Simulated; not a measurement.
# C on Ir(111): the work function

The potential energy of an electron, averaged over planes parallel to the surface, for a clean slab of Ir(111) and one with C on its upper face (PBE). Zero is each slab's Fermi level.

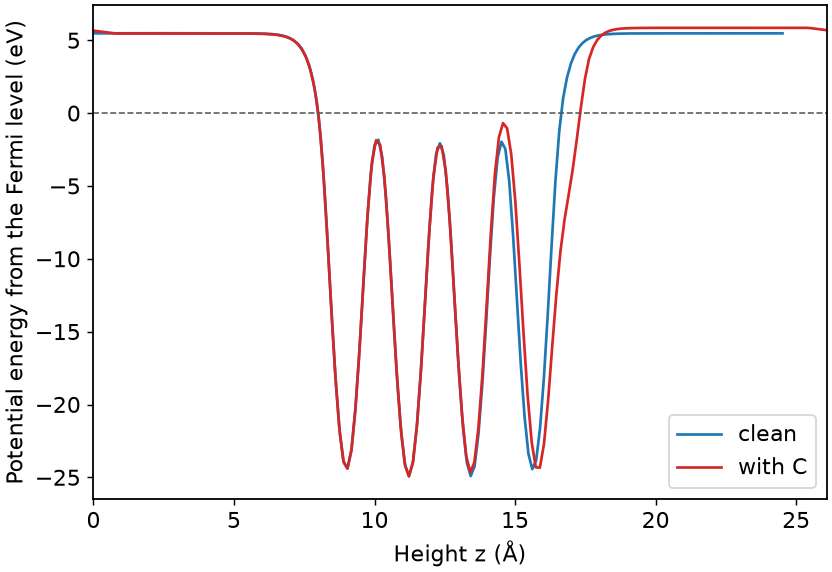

There is one C atom to 12.8 Å² of surface. C raises the work function of the covered face from 5.49 to 5.87 eV; the bare lower face of the same slab stays at 5.48 eV. A rise means that the layer carries a dipole with its negative end outwards, of 0.03 e Å for each adsorbate. The slopes at the cell's edges are the counter-step of the dipole correction.

Unless a measurement is named, the values are calculated.

Wall times of the underlying runs (PBE, cutoff 420 eV), all on 4 threads of Arm Neoverse V1, shared host:

| run | formula | atoms | k-mesh | wall time |
| --- | --- | --- | --- | --- |
| relaxation of atoms | Ir | 4 | 12×12×1 | 10 s |
| relaxation of atoms and DOS | Ir8C | 18 | 6×6×1 | 5.6 min |
